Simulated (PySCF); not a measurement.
# Run report: C₃H₄FN, NMR shielding calculation

System: C₃H₄FN, SMILES C=NC(=C)F.
Method: GIAO KT2/pcSseg-0 NMR shielding, non-relativistic, gas phase (PySCF 2.14.0).

The geometry comes from this level: GFN2-xTB. It belongs to a series of runs on one base structure; here: KT2/pcSseg-0; guess vsap. Figures and captions count atoms from 1; the log counts them from 0 in places.

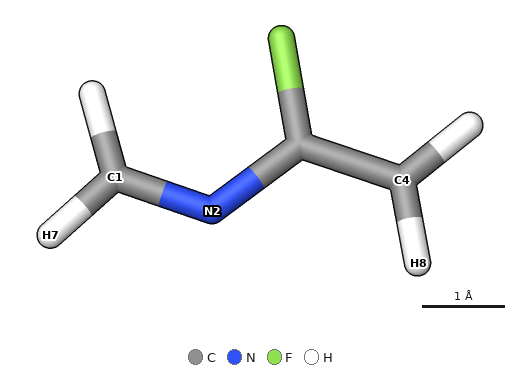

Fig. 1: The structure as given in the input (stick view, seen at a tilt; atoms are numbered from 1 in the order of the input). Bond lengths as drawn: C–C 1.33 Å, C–F 1.37 Å, C–H 1.07 to 1.09 Å and C–N 1.26 to 1.36 Å.

**The input**
```
{"job": {"kind": "nmr", "xc": "KT2", "basis": "pcSseg-0", "pop": true, "scf": {"guess": "vsap"}}, "charge": 0, "multiplicity": 1}
C      1.703794     0.395954     0.350454
N      0.574431     0.595114    -0.178500
C     -0.471435    -0.262079    -0.027810
C     -1.661962    -0.061293    -0.579715
F     -0.269748    -1.381264     0.733627
H      1.958839    -0.464593     0.970972
H      2.473301     1.132569     0.175648
H     -1.829854     0.813150    -1.177164
H     -2.463804    -0.761565    -0.438213
```

The first line tells a small driver script what to run in PySCF; the rest is the geometry in Å.

Run on 1 CPU thread, shared host.

Run as:
```bash
OMP_NUM_THREADS=1 python <driver script> task.json out
```

**Output**
```
final grid: 77712 points
cycle   1  E = -273.8306564814  dE =  5.142e-01  |g| = 1.882e+00  |ddm| = 4.834e+00
cycle   2  E = -270.8270198494  dE =  3.004e+00  |g| = 4.471e+00  |ddm| = 7.202e+00
cycle   3  E = -274.7068819560  dE = -3.880e+00  |g| = 7.846e-01  |ddm| = 4.759e+00
cycle   4  E = -274.8181708423  dE = -1.113e-01  |g| = 5.205e-01  |ddm| = 1.347e+00
cycle   5  E = -274.8580966392  dE = -3.993e-02  |g| = 1.271e-01  |ddm| = 5.687e-01
cycle   6  E = -274.8617742210  dE = -3.678e-03  |g| = 3.466e-02  |ddm| = 1.405e-01
cycle   7  E = -274.8617758415  dE = -1.620e-06  |g| = 3.371e-02  |ddm| = 7.014e-02
cycle   8  E = -274.8621175433  dE = -3.417e-04  |g| = 4.481e-03  |ddm| = 3.983e-02
cycle   9  E = -274.8621235010  dE = -5.958e-06  |g| = 1.479e-03  |ddm| = 6.126e-03
cycle  10  E = -274.8621240602  dE = -5.592e-07  |g| = 4.511e-05  |ddm| = 1.938e-03
cycle  11  E = -274.8621240607  dE = -5.494e-10  |g| = 1.196e-05  |ddm| = 9.306e-05
converged SCF energy = -274.8621240607

GIAO shielding tensors (ppm)
atom      isotropic    diamagn.    paramagn.     s11        s22        s33       span
  0 C       48.200     253.762    -205.562    -30.390     23.187    151.805    182.195
  1 N      -91.958     336.506    -428.464   -396.788   -115.703    236.618    633.406
  2 C       24.165     256.335    -232.170    -65.242     64.115     73.624    138.866
  3 C       88.684     257.750    -169.066     19.158     85.303    161.590    142.432
  4 F      273.361     474.142    -200.781    128.074    303.906    388.102    260.028
  5 H       25.112      29.162      -4.050     23.867     24.446     27.022      3.155
  6 H       25.565      28.907      -3.341     24.637     25.910     26.149      1.512
  7 H       27.919      30.044      -2.124     26.573     27.155     30.030      3.456
  8 H       28.087      29.367      -1.281     26.510     26.864     30.886      4.377
```

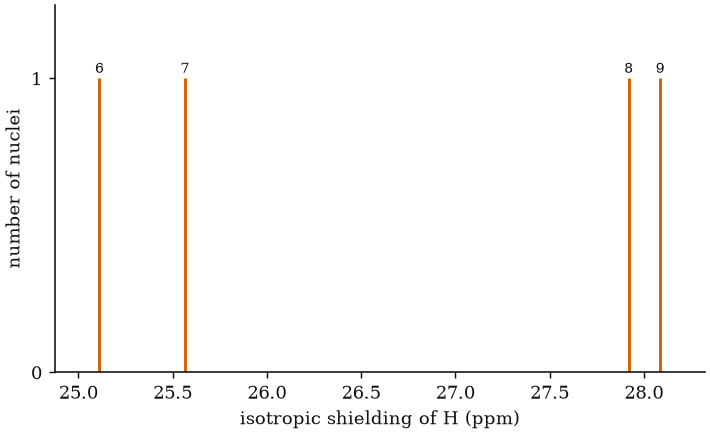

Fig. 2: Isotropic shieldings of the hydrogen nuclei in this fixed geometry, labelled by atom number; shielding grows to the right, so chemical shift grows to the left. The least shielded is H6 (25.1 ppm), the most shielded H9 (28.1 ppm).

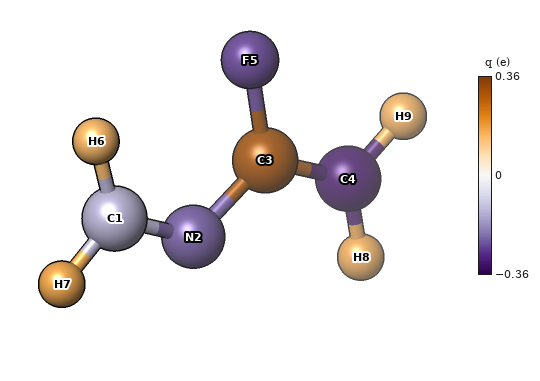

Fig. 3: IAO charges, as the colour of each atom (ball-and-stick view, seen at a tilt; atoms are numbered from 1 in the order of the input). By element: C −0.34 to +0.31, N −0.24, F −0.26 and H +0.13 to +0.18 e.

**Summary**

```json
{"quantity": "outcome", "value": "converged"}
{"quantity": "total energy", "value": "−274.862124 hartree"}
{"quantity": "HOMO", "value": "−6.35 eV"}
{"quantity": "LUMO", "value": "−2.40 eV"}
{"quantity": "dipole moment", "value": "0.45 D"}
{"quantity": "isotropic shielding, C", "value": "24.2 to 88.7 ppm"}
{"quantity": "isotropic shielding, N", "value": "−92.0 ppm"}
{"quantity": "isotropic shielding, F", "value": "273.4 ppm"}
{"quantity": "isotropic shielding, H", "value": "25.1 to 28.1 ppm"}
{"quantity": "wall time", "value": "4 s"}
{"quantity": "peak memory", "value": "0.34 GiB"}
```

Settings chosen away from the usual ones: KT2/pcSseg-0; guess vsap.

Hardware: one thread of Arm Neoverse V2. The machine was shared with other jobs.
